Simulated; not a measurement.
# Bi adsorbed on Zr: density of states

Bi on a (0001) slab of Zr, 4 metal layers, one Bi atom per 2 × 2 cell, in a hollow between three metal atoms. Computed with PBE (a plane-wave cutoff of 420 eV and 6 × 6 × 1 k-points). Curves are smoothed (Gaussian, σ = 0.15 eV).

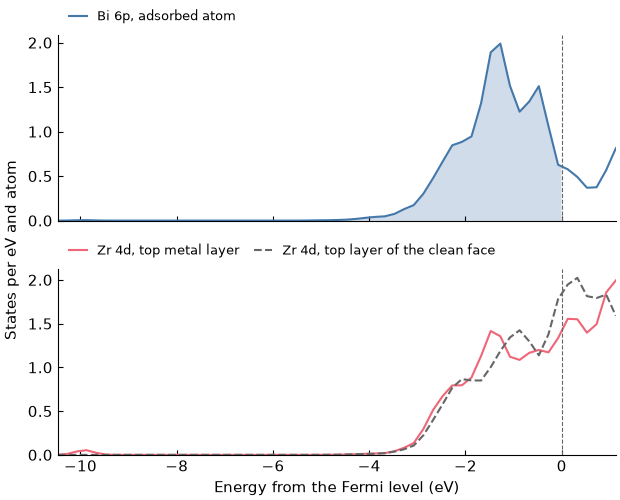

The filled Bi 6p states hold 3.4 electrons and peak at −1.3 eV. Counted from −7.1 eV up, the filled Zr 4d states of the top metal layer are centred at −1.3 eV, much as without Bi.

Spin–orbit coupling is left out. It splits the 6p states of Bi by over 1 eV, so the real states there look different.

Run times and hardware (PBE, cutoff 420 eV), all on 8 threads of Arm Neoverse V2, shared host:

| run | formula | atoms | k-mesh | wall time |
| --- | --- | --- | --- | --- |
| relaxation of atoms and DOS | Zr | 4 | 18×18×1 | 11 s |
| SCF, states at listed k-points and DOS | Zr16Bi | 17 | 6×6×1 | 3.2 min |
